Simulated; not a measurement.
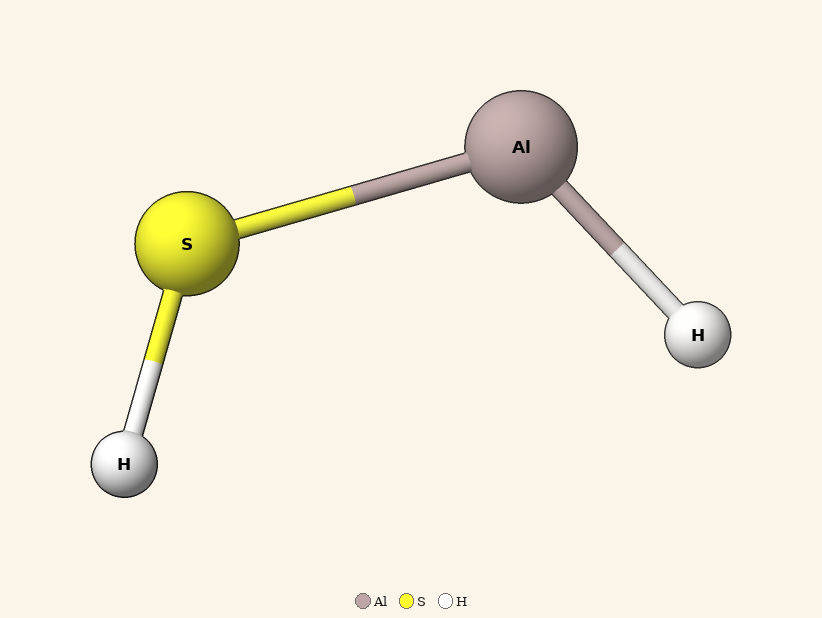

Charge 0, doublet. Geometry: moved along internal coordinates away from the minimum. Level of theory: UHF-CCSD(T), frozen core/def2-TZVPP.

Computed properties:

The species is AlH2S (`[AlH][SH]`).
- ⟨S²⟩ of the determinant: 0.757
- T1 diagnostic: 0.016

Time and hardware: the CCSD(T)/def2-TZVPP run behind this (4 atoms in its input) needed 12 s of wall time on 2 threads (processor not recorded). The program was a development build.
